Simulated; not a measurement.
# NiC3: one candidate structure

Aim: relax NiC3 from this start, BiF3 (D0_3) type (Fm-3m, No. 225), and see where it ends.

Program: an electronic-structure code. Level of theory: DFT PBE, scalar-relativistic, plane waves, PAW. These are calculated values, not measurements.

## 1. Starting point

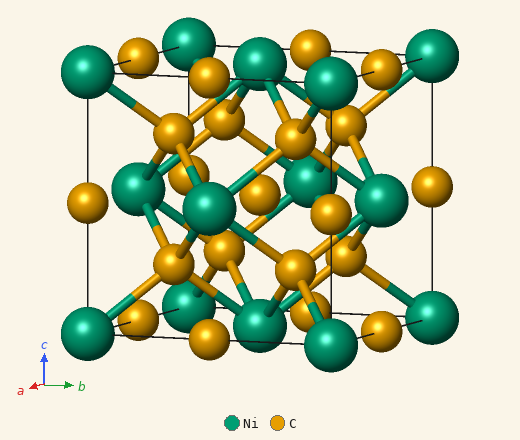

The starting structure, seen slightly off an axis (nickel teal, carbon amber). Atoms on the faces are drawn again on the opposite ones. The cell drawn here is the conventional one.

Structure file:

```cif
data_structure
_symmetry_space_group_name_H-M 'Fm-3m'
_symmetry_Int_Tables_number 225
_cell_length_a 5.2922
_cell_length_b 5.2922
_cell_length_c 5.2922
_cell_angle_alpha 90.000
_cell_angle_beta 90.000
_cell_angle_gamma 90.000
_cell_volume 148.22
loop_
_atom_site_label
_atom_site_type_symbol
_atom_site_symmetry_multiplicity
_atom_site_Wyckoff_symbol
_atom_site_fract_x
_atom_site_fract_y
_atom_site_fract_z
_atom_site_occupancy
Ni1 Ni 4 a 0.00000 0.00000 0.00000 1
C1 C 4 b 0.50000 0.00000 0.00000 1
C2 C 8 c 0.25000 0.75000 0.75000 1
```

## 2. A first look at the start

Contents of input.yaml:

```yaml
crystal:
  lattice:
    - [0.0, 2.6461118928, 2.6461118928]
    - [2.6461118928, 0.0, 2.6461118928]
    - [2.6461118928, 2.6461118928, 0.0]
  atoms:
    - { symbol: Ni, position: [0.0, 0.0, 0.0], spin: 2.0 }
    - { symbol: C, position: [0.5, 0.5, 0.5] }
    - { symbol: C, position: [0.25, 0.25, 0.25] }
    - { symbol: C, position: [0.75, 0.75, 0.75] }
basis:
  ecutwfc: 420
kpoints:
  mp_grid: { grid: [6, 6, 6] }
hamiltonian:
  xc: pbe
scf:
  occupations: { method: gaussian, width: 0.1 }
  lower_state_search: "off"
output:
  forces: true
  stress: true
  eigenvalues: true
  populations: true
magnetization:
  spin_polarized: true
```

The run is started by

```console
$ dft run input.yaml --threads 1 --pin off --max-ram 2560MiB --backend cpu --events-out ev --progress --plain --runs-dir out
```

The log of the run (excerpt; [...] marks lines left out):

```text
[...]
SCF converged after 21 iterations
Magnetization: -0.0000 μB (15.0000 up, 15.0000 down)
Absolute magnetization: 0.0000 μB (∫|ρ↑−ρ↓|, with the PAW one-centre terms)
Spin contamination: 0.0000 ħ² per cell (⟨S²⟩ above its minimum at these occupations)
Per-site moments (μB) at R_I (Å): [(-2.2856540556273417e-6, 0.9452850496736317), (-3.82189341531457e-8, 0.9452850496736315), (-8.052489092187196e-8, 0.9452850496736317), (-8.052489091317337e-8, 0.9452850496736315)]
Free energy (F): -6580.052526 eV
[...]
E sigma→0 (E₀):  -6580.048433 eV
Entropy (-TS):   -0.008185 eV (-2.046 meV/atom)
Fermi energy:    10.828548 eV
[...]
--- Forces (eV/Å), atoms counted from 1 ---
[...]
  atom   4  C      0.00000000     0.00000000    -0.00000000
[...]
--- Stress (GPa, compression-positive) ---
      -22.878956      -0.000000      -0.000000
        0.000000     -22.878956       0.000000
        0.000000      -0.000000     -22.878956
  P = ⅓ Tr σ = -22.8790 GPa (-228.790 kbar)
--- Band table (eV; the first three rows and the last of 32) ---
  k-point 0 ↑: bands = ["-92.5368", "-52.9346", "-52.9346", "-52.9346", "-4.5317", "4.4677", "6.4221", "6.5147", "6.5147", "6.5147", "8.9596", "8.9596", "9.0636", "9.0636", "9.0636", "12.0350", "12.0350", "12.0350", "12.9742", "12.9742"]
[...]
--- Löwdin populations: 4 sites ---
  site symbol       q [e]    m [muB]
     0     Ni     17.0900    -0.0000
     1      C      4.1431    -0.0000
     2      C      4.3232    -0.0000
     3      C      4.3232    -0.0000
  spilling = 0.004020 (of n_electrons = 30.000000)
```

Run time: 2 s. Hardware: 1 thread of Intel Xeon 6975P-C (Granite Rapids), shared host; peak memory 0.34 GiB.

Site by site:

```csv
atom,Löwdin electrons
Ni1,17.09
C2,4.14
C3,4.32
C4,4.32
```

From the probe: pressure -22.9 GPa, largest force 0.00 eV/Å, gap on this mesh none (metal). Stress or forces are large, so a loose relaxation on a coarse mesh comes first.

(Part 1 of 4 ends here.)
